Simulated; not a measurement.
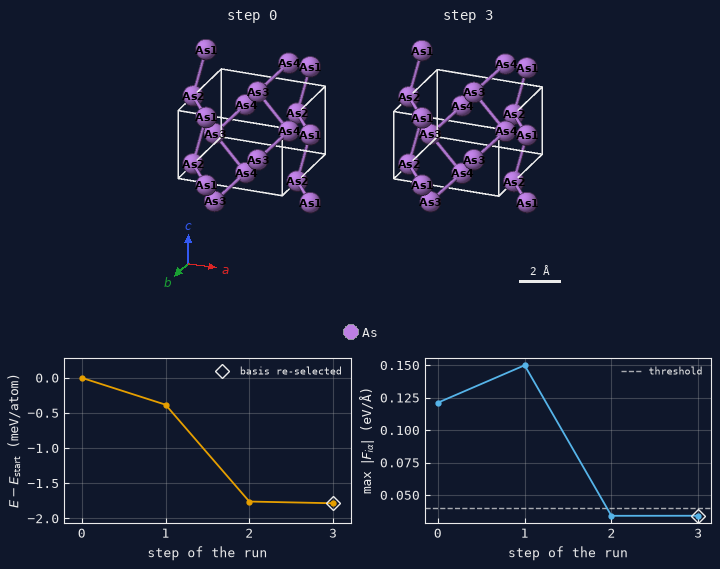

First and last geometry of a relaxation of crystalline As (built on the random type) (coarse preliminary run), with the history of the run. Style: ball-and-stick. Shown: the cell of the calculation, from a free direction.

Case: random cell with space group P4_322 (No. 95).

Method: DFT PBE, scalar-relativistic, plane waves, PAW. Set-up: plane-wave cutoff 420 eV; k-point mesh 4 × 4 × 6; occupations gaussian; smearing width 0.1 eV; no spin polarisation; cell and atoms relaxed; force threshold 0.04 eV/Å; at most 70 steps.

> What do the curves and the structures tell?

It converged. Over 2 accepted moves (3 points after the start) the energy falls by 1.8 meV per atom. The largest force component goes from 0.12 to 0.034 eV/Å. The pressure goes from 0.24 to −0.06 GPa. The SCF was repeated once at an unchanged geometry on a basis and grid sized afresh for the cell, which shifted the energy by less than 0.05 meV per atom at most. The largest moves relative to the cell, 0.005 Å, are those of As1, As2, As3 and As4. As3 goes along −a. The volume changes by +0.6 %, with a = b 5.534 → 5.578 Å (+0.8 %), c 3.637 → 3.603 Å (−0.9 %). The space group stays P4_322 (No. 95).

Run time: the PBE cell relaxation behind this (4 atoms in its input) took 30 s of wall time on one thread (processor not recorded). The program was a development build.
